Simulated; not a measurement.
Molecular dynamics, with input and output: SnHClF (charge +1) (part 2 of 2)

The same run, continued: SnHClF, charge +1; RKS PBE0/def2-SVP. It belongs to a series of runs on one base structure; here: dynamics from the start.

Geometry of the input (Å):
```
F  -1.7877  -0.0082  0.3875
Sn 0.0350  0.1335  -0.0868
Cl 1.2385  -1.6049  0.6886
H  0.5142  1.4797  -0.9893
```

### Output, continued
```
md step   113: t =    56.50 fs  T =    35.4 K  F+E_penalty+E_count = -21066.79856373 eV  E_kin = 0.009154 eV  conserved = -21066.79403252 eV  (14 SCF iters)
md step   114: t =    57.00 fs  T =    35.6 K  F+E_penalty+E_count = -21066.79848720 eV  E_kin = 0.009206 eV  conserved = -21066.79403312 eV  (14 SCF iters)
md step   115: t =    57.50 fs  T =    35.6 K  F+E_penalty+E_count = -21066.79836686 eV  E_kin = 0.009215 eV  conserved = -21066.79403353 eV  (14 SCF iters)
md step   116: t =    58.00 fs  T =    35.5 K  F+E_penalty+E_count = -21066.79819502 eV  E_kin = 0.009175 eV  conserved = -21066.79403372 eV  (14 SCF iters)
md step   117: t =    58.50 fs  T =    35.1 K  F+E_penalty+E_count = -21066.79796742 eV  E_kin = 0.009079 eV  conserved = -21066.79403367 eV  (14 SCF iters)
md step   118: t =    59.00 fs  T =    34.5 K  F+E_penalty+E_count = -21066.79768351 eV  E_kin = 0.008927 eV  conserved = -21066.79403339 eV  (14 SCF iters)
md step   119: t =    59.50 fs  T =    33.7 K  F+E_penalty+E_count = -21066.79734658 eV  E_kin = 0.008720 eV  conserved = -21066.79403287 eV  (14 SCF iters)
md step   120: t =    60.00 fs  T =    32.7 K  F+E_penalty+E_count = -21066.79696352 eV  E_kin = 0.008466 eV  conserved = -21066.79403217 eV  (14 SCF iters)
md step   121: t =    60.50 fs  T =    31.6 K  F+E_penalty+E_count = -21066.79654443 eV  E_kin = 0.008173 eV  conserved = -21066.79403131 eV  (14 SCF iters)
md step   122: t =    61.00 fs  T =    30.4 K  F+E_penalty+E_count = -21066.79610192 eV  E_kin = 0.007853 eV  conserved = -21066.79403036 eV  (14 SCF iters)
md step   123: t =    61.50 fs  T =    29.1 K  F+E_penalty+E_count = -21066.79565032 eV  E_kin = 0.007521 eV  conserved = -21066.79402938 eV  (13 SCF iters)
md step   124: t =    62.00 fs  T =    27.8 K  F+E_penalty+E_count = -21066.79520473 eV  E_kin = 0.007191 eV  conserved = -21066.79402841 eV  (13 SCF iters)
md step   125: t =    62.50 fs  T =    26.6 K  F+E_penalty+E_count = -21066.79478012 eV  E_kin = 0.006877 eV  conserved = -21066.79402753 eV  (13 SCF iters)
md step   126: t =    63.00 fs  T =    25.5 K  F+E_penalty+E_count = -21066.79439030 eV  E_kin = 0.006595 eV  conserved = -21066.79402679 eV  (13 SCF iters)
md step   127: t =    63.50 fs  T =    24.6 K  F+E_penalty+E_count = -21066.79404713 eV  E_kin = 0.006357 eV  conserved = -21066.79402623 eV  (13 SCF iters)
md step   128: t =    64.00 fs  T =    23.9 K  F+E_penalty+E_count = -21066.79375966 eV  E_kin = 0.006171 eV  conserved = -21066.79402589 eV  (13 SCF iters)
md step   129: t =    64.50 fs  T =    23.4 K  F+E_penalty+E_count = -21066.79353361 eV  E_kin = 0.006046 eV  conserved = -21066.79402578 eV  (13 SCF iters)
md step   130: t =    65.00 fs  T =    23.1 K  F+E_penalty+E_count = -21066.79337097 eV  E_kin = 0.005983 eV  conserved = -21066.79402592 eV  (13 SCF iters)
md step   131: t =    65.50 fs  T =    23.1 K  F+E_penalty+E_count = -21066.79326979 eV  E_kin = 0.005981 eV  conserved = -21066.79402629 eV  (13 SCF iters)
md step   132: t =    66.00 fs  T =    23.4 K  F+E_penalty+E_count = -21066.79322425 eV  E_kin = 0.006037 eV  conserved = -21066.79402688 eV  (13 SCF iters)
md step   133: t =    66.50 fs  T =    23.8 K  F+E_penalty+E_count = -21066.79322500 eV  E_kin = 0.006141 eV  conserved = -21066.79402765 eV  (14 SCF iters)
md step   134: t =    67.00 fs  T =    24.3 K  F+E_penalty+E_count = -21066.79325965 eV  E_kin = 0.006282 eV  conserved = -21066.79402855 eV  (14 SCF iters)
md step   135: t =    67.50 fs  T =    24.9 K  F+E_penalty+E_count = -21066.79331352 eV  E_kin = 0.006445 eV  conserved = -21066.79402951 eV  (14 SCF iters)
md step   136: t =    68.00 fs  T =    25.6 K  F+E_penalty+E_count = -21066.79337057 eV  E_kin = 0.006616 eV  conserved = -21066.79403048 eV  (14 SCF iters)
md step   137: t =    68.50 fs  T =    26.2 K  F+E_penalty+E_count = -21066.79341440 eV  E_kin = 0.006777 eV  conserved = -21066.79403139 eV  (14 SCF iters)
md step   138: t =    69.00 fs  T =    26.7 K  F+E_penalty+E_count = -21066.79342941 eV  E_kin = 0.006913 eV  conserved = -21066.79403216 eV  (14 SCF iters)
md step   139: t =    69.50 fs  T =    27.1 K  F+E_penalty+E_count = -21066.79340187 eV  E_kin = 0.007009 eV  conserved = -21066.79403273 eV  (14 SCF iters)
md step   140: t =    70.00 fs  T =    27.3 K  F+E_penalty+E_count = -21066.79332098 eV  E_kin = 0.007055 eV  conserved = -21066.79403305 eV  (14 SCF iters)
md step   141: t =    70.50 fs  T =    27.2 K  F+E_penalty+E_count = -21066.79317978 eV  E_kin = 0.007041 eV  conserved = -21066.79403309 eV  (14 SCF iters)
md step   142: t =    71.00 fs  T =    26.9 K  F+E_penalty+E_count = -21066.79297580 eV  E_kin = 0.006965 eV  conserved = -21066.79403281 eV  (14 SCF iters)
md step   143: t =    71.50 fs  T =    26.4 K  F+E_penalty+E_count = -21066.79271145 eV  E_kin = 0.006828 eV  conserved = -21066.79403223 eV  (14 SCF iters)
md step   144: t =    72.00 fs  T =    25.7 K  F+E_penalty+E_count = -21066.79239407 eV  E_kin = 0.006635 eV  conserved = -21066.79403137 eV  (14 SCF iters)
md step   145: t =    72.50 fs  T =    24.7 K  F+E_penalty+E_count = -21066.79203564 eV  E_kin = 0.006398 eV  conserved = -21066.79403028 eV  (14 SCF iters)
md step   146: t =    73.00 fs  T =    23.7 K  F+E_penalty+E_count = -21066.79165207 eV  E_kin = 0.006132 eV  conserved = -21066.79402902 eV  (14 SCF iters)
md step   147: t =    73.50 fs  T =    22.6 K  F+E_penalty+E_count = -21066.79126216 eV  E_kin = 0.005855 eV  conserved = -21066.79402768 eV  (14 SCF iters)
md step   148: t =    74.00 fs  T =    21.6 K  F+E_penalty+E_count = -21066.79088634 eV  E_kin = 0.005587 eV  conserved = -21066.79402635 eV  (14 SCF iters)
md step   149: t =    74.50 fs  T =    20.7 K  F+E_penalty+E_count = -21066.79054509 eV  E_kin = 0.005350 eV  conserved = -21066.79402509 eV  (14 SCF iters)
these checks for a lower state are left out or cut short: stability, starts, cluster_reference, orbital_swaps, neighbouring_geometries, increment
735 factors; integrals over basis functions are off by at most 3.4e-4 eV
mean field -21066.79025760 eV, -774.1902623834 hartree, gradient 1.1e-6 eV, S^2 0.000000; 0 other end points of the search recorded, 0 dependent functions left out
the calculation of the forces begins
reference -21066.79028214 eV, -774.1902632853 hartree; 24, 24 occupied and 39, 39 virtual orbitals, 735 factors
md step   150: t =    75.00 fs  T =    20.0 K  F+E_penalty+E_count = -21066.79025760 eV  E_kin = 0.005162 eV  conserved = -21066.79402409 eV  (14 SCF iters)
```

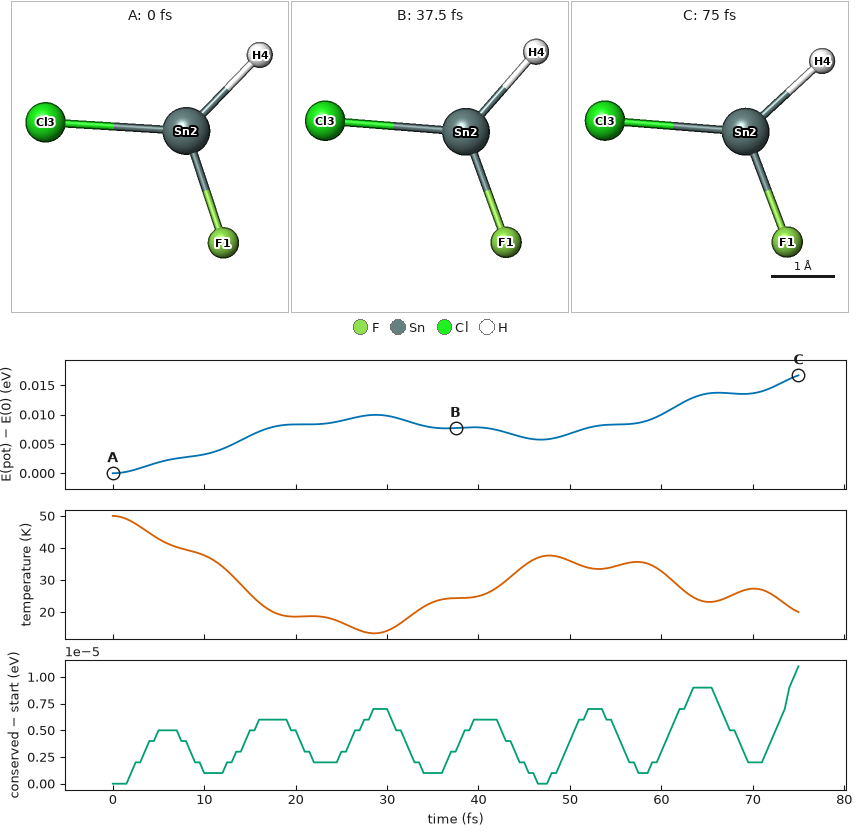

Figure 1. Frames of the molecular dynamics (ball-and-stick, seen on its broad side) above the curves, on which the letters mark them. The trajectory kept here has 151 frames over 75 fs. The temperature starts at 50 K, ranges from 13 to 50 K and averages 30 K over the second half. The potential energy ends 0.017 eV above its first value. The conserved quantity stays within 1.1e-05 eV. After an unweighted best fit of the last frame on the first, the root-mean-square displacement is 0.06 Å.

```
Total energy: -21066.79028214 eV, -774.1902632853 hartree
Atom 0 at    -1.802640     0.054115     0.363408 Å, force    -0.048565    -0.153412     0.042646 eV/Å
Atom 1 at     0.030242     0.120814    -0.083453 Å, force    -0.020911     0.008215     0.171272 eV/Å
Atom 2 at     1.266490    -1.598986     0.684475 Å, force    -0.076726     0.000617    -0.038499 eV/Å
Atom 3 at     0.442329     1.532111    -0.886620 Å, force     0.146202     0.144580    -0.175419 eV/Å
Dipole moment:     0.442559     0.444660    -0.376482 e Å
Checks for a lower state left out: stability, starts, cluster_reference, orbital_swaps, neighbouring_geometries, increment
```

### Trajectory as extended XYZ (Å, eV, eV/Å), 21 of the 151 frames kept, from step=0 to step=150
```
4
Properties=species:S:1:pos:R:3:forces:R:3 step=0 time_fs=0.0 energy=-21066.80696 temperature=50.0
F    -1.7877   -0.0082    0.3875    0.0027  -0.0005  -0.0003
Sn    0.0350    0.1335   -0.0868   -0.0023   0.0020  -0.0007
Cl    1.2385   -1.6049    0.6886   -0.0003  -0.0005   0.0004
H     0.5142    1.4797   -0.9893   -0.0002  -0.0010   0.0006
4
Properties=species:S:1:pos:R:3:forces:R:3 step=8 time_fs=4.0 energy=-21066.80558 temperature=44.7
F    -1.7910   -0.0048    0.3844    0.0577   0.0084  -0.0068
Sn    0.0347    0.1327   -0.0853   -0.1049  -0.0994   0.0487
Cl    1.2402   -1.6026    0.6859    0.0186  -0.0459   0.0335
H     0.5312    1.4519   -0.9989    0.0285   0.1370  -0.0754
4
Properties=species:S:1:pos:R:3:forces:R:3 step=15 time_fs=7.5 energy=-21066.80432 temperature=39.8
F    -1.7935   -0.0017    0.3817    0.0900   0.0152  -0.0090
Sn    0.0344    0.1319   -0.0840   -0.1420  -0.0742   0.0140
Cl    1.2417   -1.6007    0.6837    0.0373  -0.0862   0.0621
H     0.5477    1.4352   -1.0114    0.0147   0.1452  -0.0671
4
Properties=species:S:1:pos:R:3:forces:R:3 step=22 time_fs=11.0 energy=-21066.80335 temperature=36.2
F    -1.7955    0.0015    0.3789    0.1003   0.0202  -0.0061
Sn    0.0339    0.1311   -0.0827   -0.1169   0.0527  -0.0965
Cl    1.2434   -1.5991    0.6817    0.0554  -0.1231   0.0879
H     0.5649    1.4265   -1.0276   -0.0388   0.0502   0.0147
4
Properties=species:S:1:pos:R:3:forces:R:3 step=30 time_fs=15.0 energy=-21066.80056 temperature=25.7
F    -1.7970    0.0053    0.3756    0.0870   0.0221   0.0033
Sn    0.0332    0.1302   -0.0813   -0.0536   0.1941  -0.2269
Cl    1.2455   -1.5978    0.6798    0.0683  -0.1522   0.1101
H     0.5815    1.4198   -1.0447   -0.1017  -0.0640   0.1136
4
Properties=species:S:1:pos:R:3:forces:R:3 step=38 time_fs=19.0 energy=-21066.79869 temperature=18.7
F    -1.7979    0.0093    0.3723    0.0559   0.0195   0.0175
Sn    0.0325    0.1295   -0.0802   -0.0076   0.2071  -0.2669
Cl    1.2479   -1.5972    0.6783    0.0661  -0.1595   0.1210
H     0.5908    1.4089   -1.0537   -0.1143  -0.0671   0.1284
4
Properties=species:S:1:pos:R:3:forces:R:3 step=45 time_fs=22.5 energy=-21066.79858 temperature=18.6
F    -1.7982    0.0130    0.3696    0.0215   0.0139   0.0321
Sn    0.0318    0.1292   -0.0795    0.0040   0.1006  -0.2130
Cl    1.2503   -1.5971    0.6774    0.0506  -0.1469   0.1209
H     0.5919    1.3954   -1.0539   -0.0761   0.0324   0.0600
4
Properties=species:S:1:pos:R:3:forces:R:3 step=52 time_fs=26.0 energy=-21066.79764 temperature=15.4
F    -1.7984    0.0168    0.3670   -0.0149   0.0060   0.0470
Sn    0.0312    0.1289   -0.0790    0.0102  -0.0415  -0.1284
Cl    1.2529   -1.5976    0.6770    0.0265  -0.1208   0.1132
H     0.5887    1.3838   -1.0506   -0.0218   0.1563  -0.0318
4
Properties=species:S:1:pos:R:3:forces:R:3 step=60 time_fs=30.0 energy=-21066.79715 temperature=14.1
F    -1.7988    0.0212    0.3643   -0.0535  -0.0045   0.0620
Sn    0.0304    0.1285   -0.0786    0.0561  -0.1119  -0.0946
Cl    1.2560   -1.5986    0.6769   -0.0049  -0.0822   0.0976
H     0.5833    1.3814   -1.0490    0.0024   0.1986  -0.0651
4
Properties=species:S:1:pos:R:3:forces:R:3 step=68 time_fs=34.0 energy=-21066.79887 temperature=21.6
F    -1.7997    0.0258    0.3622   -0.0789  -0.0152   0.0719
Sn    0.0297    0.1280   -0.0783    0.1488  -0.0328  -0.1635
Cl    1.2591   -1.6000    0.6772   -0.0358  -0.0402   0.0774
H     0.5775    1.3934   -1.0517   -0.0341   0.0883   0.0142
4
Properties=species:S:1:pos:R:3:forces:R:3 step=75 time_fs=37.5 energy=-21066.79925 temperature=24.3
F    -1.8009    0.0297    0.3607   -0.0795  -0.0250   0.0743
Sn    0.0292    0.1275   -0.0782    0.2188   0.0723  -0.2383
Cl    1.2618   -1.6015    0.6778   -0.0631  -0.0016   0.0566
H     0.5703    1.4100   -1.0533   -0.0762  -0.0458   0.1073
4
Properties=species:S:1:pos:R:3:forces:R:3 step=82 time_fs=41.0 energy=-21066.79928 temperature=25.9
F    -1.8027    0.0336    0.3596   -0.0540  -0.0355   0.0703
Sn    0.0289    0.1271   -0.0783    0.2308   0.1065  -0.2470
Cl    1.2644   -1.6029    0.6786   -0.0924   0.0396   0.0334
H     0.5584    1.4246   -1.0489   -0.0844  -0.1105   0.1433
4
Properties=species:S:1:pos:R:3:forces:R:3 step=90 time_fs=45.0 energy=-21066.80087 temperature=34.5
F    -1.8052    0.0379    0.3589    0.0030  -0.0492   0.0591
Sn    0.0289    0.1267   -0.0788    0.1612   0.0105  -0.1446
Cl    1.2670   -1.6045    0.6797   -0.1280   0.0879   0.0048
H     0.5386    1.4347   -1.0338   -0.0362  -0.0491   0.0807
4
Properties=species:S:1:pos:R:3:forces:R:3 step=98 time_fs=49.0 energy=-21066.80069 temperature=37.0
F    -1.8078    0.0421    0.3586    0.0723  -0.0646   0.0442
Sn    0.0290    0.1263   -0.0795    0.0464  -0.1578   0.0174
Cl    1.2692   -1.6057    0.6808   -0.1598   0.1301  -0.0227
H     0.5153    1.4419   -1.0121    0.0412   0.0924  -0.0389
4
Properties=species:S:1:pos:R:3:forces:R:3 step=105 time_fs=52.5 energy=-21066.79902 temperature=33.5
F    -1.8097    0.0454    0.3587    0.1239  -0.0787   0.0318
Sn    0.0292    0.1258   -0.0801   -0.0291  -0.2286   0.1078
Cl    1.2706   -1.6064    0.6818   -0.1776   0.1538  -0.0425
H     0.4964    1.4536   -0.9942    0.0828   0.1536  -0.0970
4
Properties=species:S:1:pos:R:3:forces:R:3 step=112 time_fs=56.0 energy=-21066.79861 temperature=35.1
F    -1.8109    0.0484    0.3590    0.1542  -0.0925   0.0226
Sn    0.0294    0.1250   -0.0806   -0.0476  -0.1448   0.0946
Cl    1.2715   -1.6066    0.6827   -0.1817   0.1605  -0.0560
H     0.4812    1.4744   -0.9808    0.0752   0.0768  -0.0611
4
Properties=species:S:1:pos:R:3:forces:R:3 step=120 time_fs=60.0 energy=-21066.79696 temperature=32.7
F    -1.8111    0.0512    0.3595    0.1564  -0.1076   0.0179
Sn    0.0296    0.1239   -0.0811   -0.0202   0.0681   0.0055
Cl    1.2717   -1.6061    0.6835   -0.1717   0.1484  -0.0631
H     0.4683    1.5041   -0.9686    0.0354  -0.1089   0.0397
4
Properties=species:S:1:pos:R:3:forces:R:3 step=128 time_fs=64.0 energy=-21066.79376 temperature=23.9
F    -1.8101    0.0533    0.3602    0.1270  -0.1223   0.0197
Sn    0.0297    0.1228   -0.0817    0.0074   0.2235  -0.0456
Cl    1.2713   -1.6050    0.6841   -0.1528   0.1220  -0.0635
H     0.4575    1.5275   -0.9529    0.0184  -0.2232   0.0894
4
Properties=species:S:1:pos:R:3:forces:R:3 step=135 time_fs=67.5 energy=-21066.79331 temperature=24.9
F    -1.8083    0.0545    0.3609    0.0816  -0.1347   0.0255
Sn    0.0299    0.1220   -0.0822    0.0073   0.2194  -0.0071
Cl    1.2703   -1.6035    0.6844   -0.1334   0.0920  -0.0602
H     0.4489    1.5358   -0.9331    0.0446  -0.1767   0.0418
4
Properties=species:S:1:pos:R:3:forces:R:3 step=142 time_fs=71.0 energy=-21066.79298 temperature=26.9
F    -1.8058    0.0548    0.3619    0.0237  -0.1457   0.0336
Sn    0.0301    0.1214   -0.0828   -0.0112   0.1072   0.0889
Cl    1.2688   -1.6016    0.6845   -0.1110   0.0553  -0.0532
H     0.4426    1.5345   -0.9098    0.0985  -0.0169  -0.0693
4
Properties=species:S:1:pos:R:3:forces:R:3 step=150 time_fs=75.0 energy=-21066.79026 temperature=20.0
F    -1.8026    0.0541    0.3634   -0.0486  -0.1534   0.0426
Sn    0.0302    0.1208   -0.0835   -0.0209   0.0082   0.1713
Cl    1.2665   -1.5990    0.6845   -0.0767   0.0006  -0.0385
H     0.4423    1.5321   -0.8866    0.1462   0.1446  -0.1754
```

### Results in brief

```tsv
quantity	value
outcome	finished
mean temperature over the second half	30 K
trajectory	150 steps, 75 fs
ensemble	nvt_nose_hoover
temperature in the input	50.0 K
time step	0.5 fs
potential energy (last step)	−21066.7903 eV
mean-field energy (last step)	−21066.7903 eV
largest force (length of the vector) (last step)	0.270 eV/Å
hardware	1 thread of Intel Xeon @ 3.00GHz (Skylake/Cascade Lake), 16 GiB of memory available, shared host
wall time	4.1 min
peak memory	0.13 GiB
```

### Remarks

So short a trajectory is not equilibrated. The mean temperature stays far from the 50 K of the thermostat over the second half: the run isn't equilibrated.
